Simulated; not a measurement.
ClGe2H5···NH2 (doublet)

Input

```
crystal:
  periodic: [false, false, false]
  atoms:
    - { symbol: Ge, position_ang: [0.0, 0.0, 0.0] }
    - { symbol: Cl, position_ang: [0.0, 0.0, 2.47] }
    - { symbol: Ge, position_ang: [2.2632, 0.0, -0.7992] }
    - { symbol: H, position_ang: [2.7487, -1.4611, -0.9782] }
    - { symbol: H, position_ang: [2.3309, 0.7367, -2.1612] }
    - { symbol: H, position_ang: [3.1736, 0.7244, 0.225] }
    - { symbol: H, position_ang: [-0.73, 1.2648, -0.5162] }
    - { symbol: H, position_ang: [-0.73, -1.2648, -0.5162] }
    - { symbol: "N", position_ang: [0.0, 0.0, 4.5] }
    - { symbol: H, position_ang: [-0.496, -0.7725, 5.03] }
    - { symbol: H, position_ang: [0.496, 0.7725, 5.03] }
magnetization:
  spin_polarized: true
  initial_magnetization: 1
basis:
  gaussian: { orbitals: def2-SVP }
hamiltonian:
  xc: pbe
relax:
  f_tol: 0.15
  max_steps: 25
  restrain:
    - { distance: [1, 8], at: 2.93, k: 30.0 }
    - { distance: [0, 1], at: 2.22, k: 30.0 }
output:
  orbitals: {}
```

Command:

```sh
dft run input.yaml --threads 4 --pin off --max-ram 5120MiB --backend cpu --events-out ev --progress --plain --runs-dir out
```

The fields are those of the relaxed geometry.

These are results of UKS PBE/def2-SVP, not measurements.

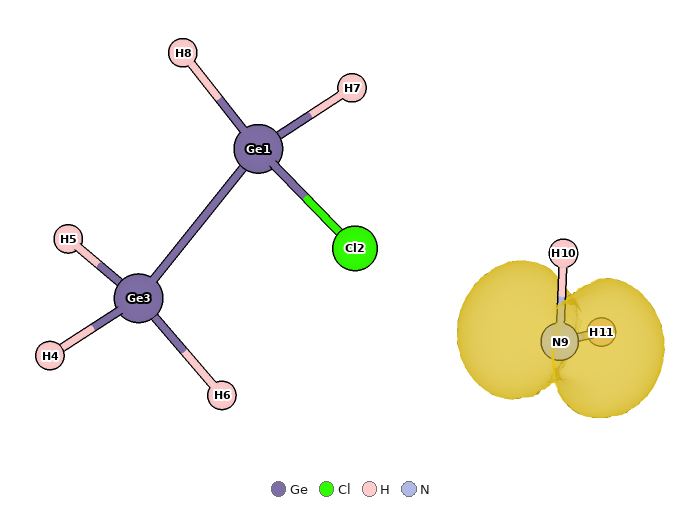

Figure 1. Isosurfaces of the spin density at +0.06 (yellow) and −0.06 e/Å³ (cyan), seen at an oblique angle.

> Which atoms carry the spin?

The unpaired spin (1 electron) lies mostly on N9 (about 0.9), in electrons by Hirshfeld's partition.

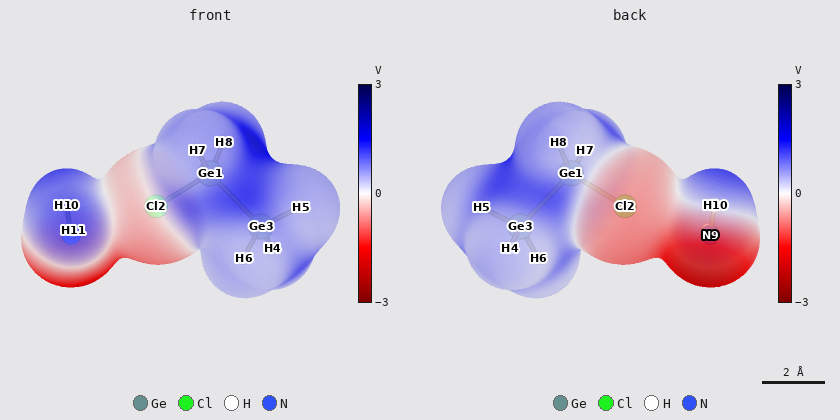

Figure 2. The molecular electrostatic potential painted on the density surface at 0.002 e/bohr³, seen from the front and from behind; red is negative and blue positive.

> Which sites attract a positive test charge, and which a negative one?

A positive charge is drawn to the negative regions and a negative charge to the positive ones. The most negative region (about −2.1 V) lies over N9, the most positive (about +1.7 V) over Ge1. N9 is a likely acceptor of a hydrogen bond.

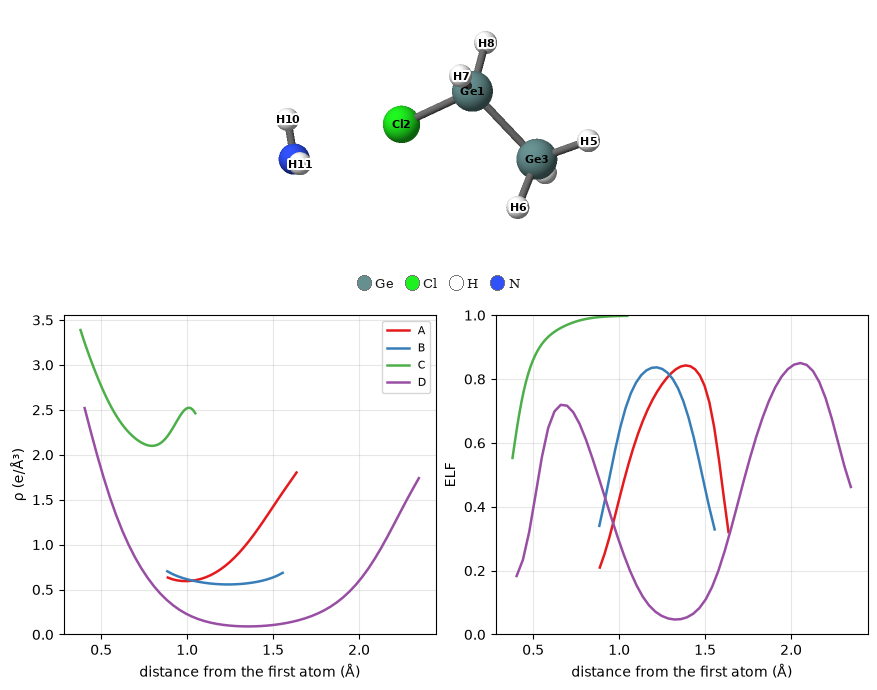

Figure 3. Total electron density and ELF along straight lines between neighbouring atoms. The curves leave out the atomic cores. The structure is drawn too.

> Which curve belongs to which contact (Ge–Cl, Ge–Ge, N–Cl and N–H)? The first atom named is at distance zero.

Curve A: Ge–Cl (2.22 Å): the density is about 0.64 e/Å³ at the midpoint; the ELF peaks at about 0.85 in the valence shell of Cl, 0.8 Å from its nucleus, and is about 0.65 at the midpoint. Curve B: Ge–Ge (2.44 Å): ρ at the midpoint is about 0.56 e/Å³; the ELF peaks at about 0.85 between the atoms (localised, covalent bonding). Curve C: N–H (1.05 Å): ρ is about 2.7 e/Å³ halfway; the ELF climbs to about 1 towards the hydrogen, as it does in any bond to H; an ordinary covalent bond to hydrogen. Curve D: N9···Cl2 (2.93 Å): the density falls to about 0.09 e/Å³ on the way; the ELF dips to about 0.05 between them.

Time and hardware: the PBE/def2-SVP relaxation behind this (11 atoms in its input) took 27 s (wall time) on 4 threads of Intel Xeon Platinum 8488C (Sapphire Rapids), with a peak memory of 0.36 GiB. The host was shared, so the time is rough. The program was a development build.
